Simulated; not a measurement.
# Dielectric response of MgSe (001) films, part 2 of 4

Wanted: ε of rocksalt MgSe (001) by finite fields on slabs, and the band edges against the vacuum where run.

Plane-wave DFT, PBEsol, built-in PAW.

So far, gap on the k-mesh (eV): step 2 (relaxation, 6 atoms, units 3) 1.85.

### Step 3. Single point, 6 atoms, units 3, field 0.1 V/Å

A sawtooth potential applies the field, turning back in the middle of the vacuum. With the dipole correction the typed value is the field outside the slab. The induced dipole is small, so the SCF threshold is tight.

input.yaml

```yaml
crystal:
  lattice:
    - [3.86080303, 0.0, 0.0]
    - [0.0, 3.86080303, 0.0]
    - [0.0, 0.0, 23.46]
  atoms:
    - { symbol: Mg, position: [0.5, 0.5, 0.3889375722] }
    - { symbol: Se, position: [0.0, 0.0, 0.3808192058] }
    - { symbol: Mg, position: [0.0, 0.0, 0.4999999917] }
    - { symbol: Se, position: [0.5, 0.5, 0.4999999949] }
    - { symbol: Mg, position: [0.5, 0.5, 0.6110624469] }
    - { symbol: Se, position: [0.0, 0.0, 0.6191807885] }
kpoints:
  mp_grid: { grid: [8, 8, 1] }
hamiltonian:
  xc: pbesol
scf:
  occupations: { method: fixed }
  convergence: { dr2_threshold: 1.0e-10 }
efield:
  axis: 3
  dipole_correction: true
  ramp_position: 0.9568
  ramp_width: 0.0865
  amplitude: 0.1
output:
  write_potential: true
  write_density: true
  volumetric_format: npy
```

The run is started by

```console
> dft run input.yaml --threads 4 --pin off --max-ram 12288MiB --backend cpu --events-out ev --progress --plain --runs-dir out
```

Numbers of over 12 decimals in the logs are rounded to 6 here.

Log:

```text
[...]
Crystal: 6 atoms, lattice volume = 349.690 Å³
Basis set: ecut = 420 eV, 6895 PW (Γ)
Bands: 47, of which v1, the nominal top of the filled ones, is band 39 counted from 1 (38 counted from 0)
Symmetry: 8 space group operations
k-points: 15 of 64
[...]
SCF iter   1: F=—  HF=-22016.822631 eV  |F-HF|=—  |Δ(HF+E_count)|=         —  Δρ=2.23e-2  dr2=3.71e0  ethr=3.10e-3  p=0.068 e·Å  D=3.51e-2 V/Å  ΔV_dip=-0.82 eV  dr2_dipole=4.85e-4  V_vac-E_F(+/−)=7.96/6.70 eV  ⟨swp⟩=5.5  Hψ=2286  notcnv=0  defer=75
[...]
SCF iter  12: F=-22015.555343 eV  HF=-22015.555343 eV  |F-HF|=2.55e-11  |Δ(HF+E_count)|=  1.20e-10  Δρ=9.82e-8  dr2=3.20e-11  ethr=1.00e-12  p=0.062 e·Å  D=3.22e-2 V/Å  ΔV_dip=-0.76 eV  dr2_dipole=7.59e-15  V_vac-E_F(+/−)=6.02/4.69 eV  ⟨swp⟩=17.8  Hψ=3113  notcnv=0
[...]
SCF 1 converged in 12 iterations: F = -22015.555343 eV  dr2 = 3.20e-11
[...]
SCF converged after 12 iterations
[...]
Free energy (F): -22015.555343 eV
[...]
Internal energy: -22015.555343 eV  (E = F + TS)
E sigma→0 (E₀):  -22015.555343 eV
Fermi energy:    -0.894633 eV
Dipole field:    D = 0.032204 V/Å  (p = 0.062235 e·Å, saw-weighted, corrected)
Work function:   not extracted (applied field tilts the vacuum); planar V_es + V_field profile in the machine report
[...]
--- Band table (eV; the first three rows and the last of 15) ---
  k-point 0: bands = [... 35 lower, -1.4421, -1.4421, -0.9377, -0.9377, 1.2972, 2.0765, 2.3851, 3.4893, ... 4 higher]
  k-point 1: bands = [... 35 lower, -1.5837, -1.3832, -1.1382, -0.9194, 1.9512, 2.4915, 2.5970, 4.0115, ... 4 higher]
  k-point 2: bands = [... 35 lower, -1.6836, -1.2317, -1.2295, -0.8946, 2.7145, 2.7934, 3.2649, 4.2426, ... 4 higher]
  k-point 14: bands = [... 35 lower, -2.9193, -2.9193, -2.1357, -1.5512, 0.9487, 1.9032, 2.5200, 3.8791, ... 4 higher]
```

Wall time 17 s (4 threads of Arm Neoverse N1, shared host); peak memory 0.77 GiB; 54 s of CPU time.

In the SCF lines HF is the Harris–Foulkes energy and dr2 the Hartree energy of the density residual, in eV; the loop may stop once dr2 is under the threshold and the program's other checks hold. Hψ counts applications of the Hamiltonian.

This step gave:

```
gap on the k-mesh       : 1.843 eV
dipole along the normal : 0.06224 e·Å
```

The dipole is 0.0622 e·Å, and the gap on the mesh 1.843 eV.

### Step 4. Atoms held, 6 atoms, units 3, field -0.1 V/Å

input.yaml, as its differences from that of step 3:

```diff
@@ -24,3 +24,3 @@
   ramp_width: 0.0865
-  amplitude: 0.1
+  amplitude: -0.1
 output:
```

Log:

```text
[...]
Crystal: 6 atoms, lattice volume = 349.690 Å³
Basis set: ecut = 420 eV, 6895 PW (Γ)
Bands: 47, of which v1, the nominal top of the filled ones, is band 39 counted from 1 (38 counted from 0)
Symmetry: 8 space group operations
k-points: 15 of 64
[...]
k-point 0: bands = [... 35 lower, -1.4420, -1.4420, -0.9375, -0.9375, 1.2973, 2.0767, 2.3853, 3.4895, ... 4 higher]
  k-point 1: bands = [... 35 lower, -1.5835, -1.3830, -1.1380, -0.9192, 1.9514, 2.4916, 2.5972, 4.0116, ... 4 higher]
  k-point 2: bands = [... 35 lower, -1.6834, -1.2315, -1.2293, -0.8945, 2.7147, 2.7936, 3.2651, 4.2427, ... 4 higher]
  k-point 14: bands = [... 35 lower, -2.9192, -2.9192, -2.1355, -1.5510, 0.9489, 1.9034, 2.5202, 3.8792, ... 4 higher]
[key lines of the parts left out:]
SCF converged after 12 iterations
Free energy (F): -22015.555343 eV
Fermi energy:    -0.894474 eV
Dipole field:    D = -0.032204 V/Å  (p = -0.062235 e·Å, saw-weighted, corrected)
```

Elapsed: 17 s, on 4 threads; peak memory 0.77 GiB.

The dipole is -0.0622 e·Å, and the gap on the mesh 1.843 eV.

### Step 5. Response with the atoms held, 6 atoms, units 3

This step: plane-wave DFT, PBEsol, built-in PAW; response to a field along the normal, atoms held.

The two fields give this film's response with the atoms held: the electronic part.

Numbers from this step:

- equivalent conductor thickness p/(ε₀AE): 7.555 Å
- distance between the outer atoms: 5.592 Å
- thickness: 8.19 Å

Local field over the applied field, running mean. From the potentials at -0.1 and 0.1 V/Å; running mean over 2.73 Å, taken twice. Local field over applied field against z:

| z (Å) | local field over applied field |
| --- | --- |
| 4 | 0.996 |
| 5 | 0.973 |
| 6 | 0.878 |
| 7 | 0.671 |
| 8 | 0.407 |
| 9 | 0.214 |
| 10 | 0.141 |
| 11 | 0.140 |
| 12 | 0.143 |
| 13 | 0.137 |
| 14 | 0.167 |
| 15 | 0.303 |
| 16 | 0.549 |
| 17 | 0.796 |
| 18 | 0.942 |
| 19 | 0.990 |

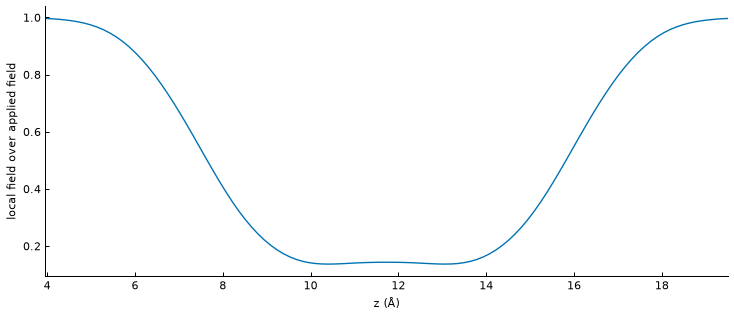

Local field over applied field against z.

The induced electron density oscillates, so the rows of the table below give means over windows of 2 Å about each position, cut where the curve ends. Its maxima inside the range that stand out by 2 % of the span (Å: e/Å³ per V/Å): 7.8: 0.00355, 11.3: 6.3e-4, 13.6: 8.7e-4. Its minima: 9.8: -8.7e-4, 12.2: -6.3e-4, 15.7: -0.00355.

Electrons, planar mean, per unit field. Table of induced electron density by z; means over each step:

| z (Å) | induced electron density (e/Å³ per V/Å) |
| --- | --- |
| 4 | 1.6e-5 |
| 6 | 5.1e-4 |
| 8 | 0.00208 |
| 10 | -2.8e-4 |
| 12 | -1.1e-4 |
| 14 | 2.8e-4 |
| 16 | -0.00231 |
| 18 | -1.9e-4 |

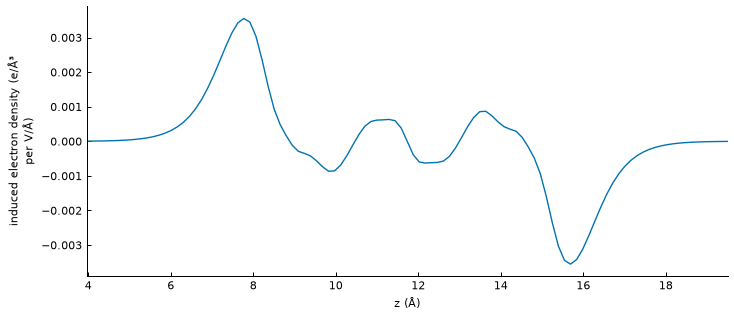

Induced electron density against z.

By hand: between -0.1 and 0.1 V/Å the dipole changes by 0.1245 e·Å, a slope of 0.6224 e·Å²/V. A perfect conductor of thickness t has p = ε₀AEt, so t = 180.95 × 0.6224 / 14.906 = 7.56 Å (e/ε₀ = 180.95 V·Å, A in Å²).

The induced dipole is that of a conductor 7.56 Å thick.

### Step 6. Relaxing in the field, 6 atoms, field 0.05 V/Å

This step: plane-wave DFT, PBEsol, built-in PAW.

Now the atoms may follow the field. A weak field makes forces of meV/Å to tens of meV/Å, so the force tolerance is set well below the usual one.

input.yaml, as its differences from that of step 4:

```diff
@@ -22,5 +22,8 @@
   dipole_correction: true
-  ramp_position: 0.9568
-  ramp_width: 0.0865
-  amplitude: -0.1
+  ramp_position: 0.97
+  ramp_width: 0.06
+  amplitude: 0.05
+relax:
+  f_tol: 0.0006
+  max_steps: 70
 output:
```

Log:

```text
[...]
Crystal: 6 atoms, lattice volume = 349.690 Å³
Basis set: ecut = 420 eV, 6895 PW (Γ), exchange–correlation on 54×54×320 points (8 copies of the dense FFT grid, shifted against one another)
Bands: 47, of which v1, the nominal top of the filled ones, is band 39 counted from 1 (38 counted from 0)
Symmetry: 8 space group operations
k-points: 15 of 64
[...]
SCF iter   1: F=—  HF=-22016.820184 eV  |F-HF|=—  |Δ(HF+E_count)|=         —  Δρ=2.23e-2  dr2=3.71e0  ethr=3.10e-3  p=0.034 e·Å  D=1.76e-2 V/Å  ΔV_dip=-0.41 eV  dr2_dipole=1.21e-4  V_vac-E_F(+/−)=7.68/7.02 eV  ⟨swp⟩=5.5  Hψ=2287  notcnv=0  defer=74
[...]
SCF iter  12: F=-22015.553077 eV  HF=-22015.553077 eV  |F-HF|=1.71e-10  |Δ(HF+E_count)|=  4.11e-10  Δρ=1.01e-7  dr2=3.40e-11  ethr=1.00e-12  p=0.031 e·Å  D=1.61e-2 V/Å  ΔV_dip=-0.38 eV  dr2_dipole=8.04e-15  V_vac-E_F(+/−)=5.72/5.02 eV  ⟨swp⟩=7.3  Hψ=3265  notcnv=0
SCF 1 converged in 12 iterations: F = -22015.553077 eV  dr2 = 3.40e-11
[...]
relax step   1: F+E_penalty+E_count = -22015.55307741 eV  Δ(F+E_penalty+E_count) = +0.000e0 eV  max|allowed force component| = 1.783e-2 eV/Å  Δτ_max = 0.0000 Å  (12 SCF iters, accepted)
[...]
SCF iter   8: F=-22015.553128 eV  HF=-22015.553128 eV  |F-HF|=4.00e-11  |Δ(HF+E_count)|=   1.31e-9  Δρ=8.80e-8  dr2=3.05e-11  ethr=1.00e-12  p=0.037 e·Å  D=1.90e-2 V/Å  ΔV_dip=-0.45 eV  dr2_dipole=1.01e-12  V_vac-E_F(+/−)=5.68/5.06 eV  ⟨swp⟩=6.0  Hψ=3595  notcnv=0
SCF 2 converged in 8 iterations: F = -22015.553128 eV  dr2 = 3.05e-11
relax step   2: F+E_penalty+E_count = -22015.55312772 eV  Δ(F+E_penalty+E_count) = -5.031e-5 eV  max|allowed force component| = 1.165e-2 eV/Å  Δτ_max = 0.0052 Å  (8 SCF iters, accepted)
SCF iter   1: F=—  HF=-22015.553296 eV  |F-HF|=—  |Δ(HF+E_count)|=         —  Δρ=4.53e-5  dr2=5.22e-5  ethr=1.00e-6  p=0.037 e·Å  D=1.90e-2 V/Å  ΔV_dip=-0.45 eV  dr2_dipole=2.52e-5  V_vac-E_F(+/−)=5.68/5.06 eV  ⟨swp⟩=3.5  Hψ=1157  notcnv=0  defer=90
[...]
SCF iter   8: F=-22015.553166 eV  HF=-22015.553166 eV  |F-HF|=7.64e-11  |Δ(HF+E_count)|=  2.98e-10  Δρ=4.17e-8  dr2=7.13e-12  ethr=1.00e-12  p=0.035 e·Å  D=1.79e-2 V/Å  ΔV_dip=-0.42 eV  dr2_dipole=1.22e-12  V_vac-E_F(+/−)=5.70/5.04 eV  ⟨swp⟩=7.0  Hψ=3143  notcnv=0
SCF 3 converged in 8 iterations: F = -22015.553166 eV  dr2 = 7.13e-12
relax step   3: F+E_penalty+E_count = -22015.55316634 eV  Δ(F+E_penalty+E_count) = -3.862e-5 eV  max|allowed force component| = 8.148e-4 eV/Å  Δτ_max = 0.0023 Å  (8 SCF iters, accepted)
SCF iter   1: F=—  HF=-22015.553166 eV  |F-HF|=—  |Δ(HF+E_count)|=         —  Δρ=1.41e-6  dr2=3.77e-8  ethr=2.83e-10  p=0.035 e·Å  D=1.79e-2 V/Å  ΔV_dip=-0.42 eV  dr2_dipole=2.88e-9  V_vac-E_F(+/−)=5.70/5.04 eV  ⟨swp⟩=3.3  Hψ=2169  notcnv=0  defer=46
[...]
SCF iter   4: F=-22015.553166 eV  HF=-22015.553166 eV  |F-HF|=8.00e-11  |Δ(HF+E_count)|=  1.02e-10  Δρ=1.40e-7  dr2=5.56e-11  ethr=1.00e-12  p=0.035 e·Å  D=1.79e-2 V/Å  ΔV_dip=-0.42 eV  dr2_dipole=1.25e-12  V_vac-E_F(+/−)=5.70/5.04 eV  ⟨swp⟩=7.6  Hψ=3297  notcnv=0
SCF 4 converged in 4 iterations: F = -22015.553166 eV  dr2 = 5.56e-11
relax step   4: F+E_penalty+E_count = -22015.55316638 eV  Δ(F+E_penalty+E_count) = -3.615e-8 eV  max|allowed force component| = 1.174e-4 eV/Å  Δτ_max = 0.0001 Å  (4 SCF iters, accepted)
NSCF: frozen V_eff on 15 k-points
the band table was solved once a step of the walk had ended and its energy, with any forces and stress, was formed, with the checks that follow a solve (3911 applications of the Hamiltonian). They found nothing against the state; the energy, forces and stress were not computed again (output.eigenvalues in the input reference)
SCF converged after 4 iterations
[...]
Free energy (F): -22015.553166 eV
[...]
Internal energy: -22015.553166 eV  (E = F + TS)
E sigma→0 (E₀):  -22015.553166 eV
Fermi energy:    -0.897361 eV
Dipole field:    D = 0.017939 V/Å  (p = 0.034668 e·Å, saw-weighted, corrected)
Work function:   not extracted (applied field tilts the vacuum); planar V_es + V_field profile in the machine report
[...]
--- Forces (eV/Å), atoms counted from 1 ---
  atom   1  Mg     0.00000000     0.00000000     0.00006133
  atom   2  Se    -0.00000000     0.00000000     0.00001088
  atom   3  Mg    -0.00000000     0.00000000    -0.00003943
  atom   4  Se    -0.00000000     0.00000000    -0.00011762
  atom   5  Mg    -0.00000000     0.00000000     0.00007185
  atom   6  Se    -0.00000000     0.00000000     0.00001176
  max |Σ_I F_I| component: 1.24e-6 eV/Å
--- Band table (eV; the first three rows and the last of 15) ---
  k-point 0: bands = [... 35 lower, -1.4403, -1.4403, -0.9393, -0.9393, 1.2996, 2.0787, 2.3839, 3.4903, ... 4 higher]
  k-point 1: bands = [... 35 lower, -1.5847, -1.3811, -1.1385, -0.9212, 1.9552, 2.5003, 2.5887, 4.0969, ... 4 higher]
  k-point 2: bands = [... 35 lower, -1.6823, -1.2307, -1.2286, -0.8974, 2.7495, 2.7650, 3.2643, 4.2830, ... 4 higher]
  k-point 14: bands = [... 35 lower, -2.9201, -2.9201, -2.1327, -1.5530, 0.9511, 1.9020, 2.5202, 3.8800, ... 4 higher]
--- Relaxed structure (4 steps of the walk, 4 accepted, 0 SCFs on fresh bases) ---
  F+E_penalty+E_count = -22015.55316638 eV   max|allowed force component| = 1.174e-4 eV/Å
  atoms:
    - { symbol: Mg, position: [0.5, 0.5, 0.389030] }
    - { symbol: Se, position: [0, 0.0, 0.380698] }
    - { symbol: Mg, position: [0, 0.0, 0.500055] }
    - { symbol: Se, position: [0.5, 0.5, 0.499999] }
    - { symbol: Mg, position: [0.5, 0.5, 0.611153] }
    - { symbol: Se, position: [0, 0.0, 0.619065] }
```

It took 42 s on 4 threads; peak memory 0.72 GiB.

No atom moved by 0.005 Å in the relaxation.

Numbers from this step:

| Property | Result |
| --- | --- |
| gap on the k-mesh | 1.848 eV |
| dipole along the normal | 0.03467 e·Å |

The relaxation took 4 steps and lowered the energy by 8.9e-5 eV; the largest force on the free atoms ends at 1.2e-4 eV/Å.

The dipole is 0.0347 e·Å, and the gap on the mesh 1.848 eV.

### Step 7. Field on, atoms free, 6 atoms, field -0.05 V/Å

The opposite sign, again from the field-free geometry; the difference of the two cancels what relaxes without a field.

input.yaml, as its differences from that of step 6:

```diff
@@ -24,3 +24,3 @@
   ramp_width: 0.06
-  amplitude: 0.05
+  amplitude: -0.05
 relax:
```

Log:

```text
[...]
Crystal: 6 atoms, lattice volume = 349.690 Å³
Basis set: ecut = 420 eV, 6895 PW (Γ), exchange–correlation on 54×54×320 points (8 copies of the dense FFT grid, shifted against one another)
Bands: 47, of which v1, the nominal top of the filled ones, is band 39 counted from 1 (38 counted from 0)
Symmetry: 8 space group operations
k-points: 15 of 64
[...]
--- Relaxed structure (4 steps of the walk, 4 accepted, 0 SCFs on fresh bases) ---
  F+E_penalty+E_count = -22015.55316638 eV   max|allowed force component| = 1.174e-4 eV/Å
  atoms:
    - { symbol: Mg, position: [0.5, 0.5, 0.388847] }
    - { symbol: Se, position: [0, 0.0, 0.380935] }
    - { symbol: Mg, position: [0, 0.0, 0.499945] }
    - { symbol: Se, position: [0.5, 0.5, 0.500001] }
    - { symbol: Mg, position: [0.5, 0.5, 0.610970] }
    - { symbol: Se, position: [0, 0.0, 0.619302] }
[key lines of the parts left out:]
SCF converged after 4 iterations
Free energy (F): -22015.553166 eV
Fermi energy:    -0.897361 eV
Dipole field:    D = -0.017939 V/Å  (p = -0.034668 e·Å, saw-weighted, corrected)
```

It took 41 s on 4 threads; peak memory 0.72 GiB.

No atom moved by 0.005 Å in the relaxation.

The relaxation took 4 steps and lowered the energy by 8.9e-5 eV; the largest force on the free atoms ends at 1.2e-4 eV/Å.

The dipole is -0.0347 e·Å, and the gap on the mesh 1.848 eV.

### Step 8. Response with the atoms relaxed, 6 atoms, units 3

This step: plane-wave DFT, PBEsol, built-in PAW; response to a field along the normal, atoms relaxed.

The two relaxed runs give the static response.

Numbers from this step:

| Item | Value |
| --- | --- |
| equivalent conductor thickness p/(ε₀AE) | 8.417 Å |

Local field over the applied field, running mean. From the potentials at -0.05 and 0.05 V/Å; running mean over 2.73 Å, taken twice. Local field over applied field against z:

| z (Å) | local field over applied field |
| --- | --- |
| 4 | 0.996 |
| 5 | 0.969 |
| 6 | 0.856 |
| 7 | 0.630 |
| 8 | 0.355 |
| 9 | 0.136 |
| 10 | 0.0422 |
| 11 | 0.0178 |
| 12 | 0.0117 |
| 13 | 0.0371 |
| 14 | 0.0799 |
| 15 | 0.266 |
| 16 | 0.498 |
| 17 | 0.778 |
| 18 | 0.921 |
| 19 | 0.990 |

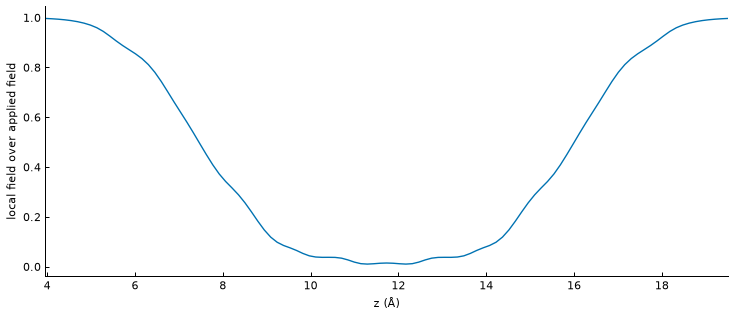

Local field over applied field against z.

The induced dipole is that of a conductor 8.42 Å thick.

### Step 9. Relaxing the slab, 10 atoms, units 5

This step: plane-wave DFT, PBEsol, built-in PAW.

System of this step: MgSe (001), 5 units. The cell holds 10 atoms: 5 Mg and 5 Se. Its edges and angles: a = 3.861 Å, b = 3.861 Å, c = 28.920 Å, α = 90.0°, β = 90.0°, γ = 90.0°. It derives from MgSe (rocksalt MgSe). Vacuum lies along c.

The next thickness, treated alike, so that differences show the interior and the faces cancel.

input.yaml

```yaml
crystal:
  lattice:
    - [3.86080303, 0.0, 0.0]
    - [0.0, 3.86080303, 0.0]
    - [0.0, 0.0, 28.92]
  atoms:
    - { symbol: Mg, position: [0.5, 0.5, 0.3112033195] }
    - { symbol: Se, position: [0.0, 0.0, 0.3112033195] }
    - { symbol: Mg, position: [0.0, 0.0, 0.4056016598] }
    - { symbol: Se, position: [0.5, 0.5, 0.4056016598] }
    - { symbol: Mg, position: [0.5, 0.5, 0.5] }
    - { symbol: Se, position: [0.0, 0.0, 0.5] }
    - { symbol: Mg, position: [0.0, 0.0, 0.5943983402] }
    - { symbol: Se, position: [0.5, 0.5, 0.5943983402] }
    - { symbol: Mg, position: [0.5, 0.5, 0.6887966805] }
    - { symbol: Se, position: [0.0, 0.0, 0.6887966805] }
kpoints:
  mp_grid: { grid: [8, 8, 1] }
hamiltonian:
  xc: pbesol
scf:
  occupations: { method: fixed }
  convergence: { dr2_threshold: 1.0e-09 }
efield:
  axis: 3
  dipole_correction: true
  ramp_position: 0.97
  ramp_width: 0.06
relax:
  f_tol: 0.003
  max_steps: 100
output:
  eigenvalues: true
  write_potential: true
  write_density: true
  volumetric_format: npy
  elf: true
```

Log:

```text
[...]
Crystal: 10 atoms, lattice volume = 431.076 Å³
Basis set: ecut = 420 eV, 8497 PW (Γ), exchange–correlation on 54×54×400 points (8 copies of the dense FFT grid, shifted against one another)
Bands: 78, of which v1, the nominal top of the filled ones, is band 65 counted from 1 (64 counted from 0)
Symmetry: 8 space group operations
k-points: 15 of 64
[...]
- { symbol: Se, position: [0, 0.0, 0.308454] }
    - { symbol: Mg, position: [0, 0.0, 0.403383] }
    - { symbol: Se, position: [0.5, 0.5, 0.406995] }
    - { symbol: Mg, position: [0.5, 0.5, 0.500000] }
    - { symbol: Se, position: [0, 0.0, 0.500000] }
    - { symbol: Mg, position: [0, 0.0, 0.596617] }
    - { symbol: Se, position: [0.5, 0.5, 0.593005] }
    - { symbol: Mg, position: [0.5, 0.5, 0.683184] }
    - { symbol: Se, position: [0, 0.0, 0.691546] }
[key lines of the parts left out:]
SCF converged after 7 iterations
Free energy (F): -36693.154208 eV
Fermi energy:    0.761043 eV
Dipole field:    D = -0.000001 V/Å  (p = -0.000002 e·Å, saw-weighted, corrected)
Work function:   Φ+ = 5.3032 eV   Φ− = 5.3032 eV
```

Wall time 2.2 min (4 threads); peak memory 1.2 GiB.

Step by step:

| step | energy less that of the first step (eV) | largest force component (eV/Å) |
| --- | --- | --- |
| 1 | 0.0000 | 0.5800 |
| 2 | -0.1142 | 0.2788 |
| 3 | -0.1369 | 0.0294 |
| 4 | -0.1372 | 0.0018 |

The run keeps the 8 symmetry operations that it works with, so distortions that break them were not tested.

The atoms that moved most (Å):

| atom | dx | dy | dz | length |
| --- | --- | --- | --- | --- |
| Mg9 | 0.000 | 0.000 | -0.162 | 0.162 |
| Mg1 | 0.000 | 0.000 | 0.162 | 0.162 |
| Se10 | 0.000 | 0.000 | 0.080 | 0.080 |
| Se2 | 0.000 | 0.000 | -0.080 | 0.080 |
| Mg3 | 0.000 | 0.000 | -0.064 | 0.064 |
| Mg7 | 0.000 | 0.000 | 0.064 | 0.064 |
| Se4 | 0.000 | 0.000 | 0.040 | 0.040 |
| Se8 | 0.000 | 0.000 | -0.040 | 0.040 |

The relaxation took 4 steps and lowered the energy by 0.14 eV; the largest force on the free atoms ends at 0.0018 eV/Å.

The gap is 1.79 eV, with the valence edge 5.30 eV and the conduction edge 3.51 eV under the upper vacuum level.

(Continued in part 3 of 4.)

[Logs are printed without paths, hosts, clocks, repeated set-up lines and the standing remarks that a program may print on its own settings, such as how far it seeks lower states.]

[Hosts, paths, dates, database ids (printed as entryN), source tags and the programs' standing remarks are cut or masked in the printed files.]

[Maps of the electrostatic potential energy from the program leave out the sawtooth potential of an applied field or a dipole correction, so their vacuum need not be flat; planar profiles and work functions include it.]
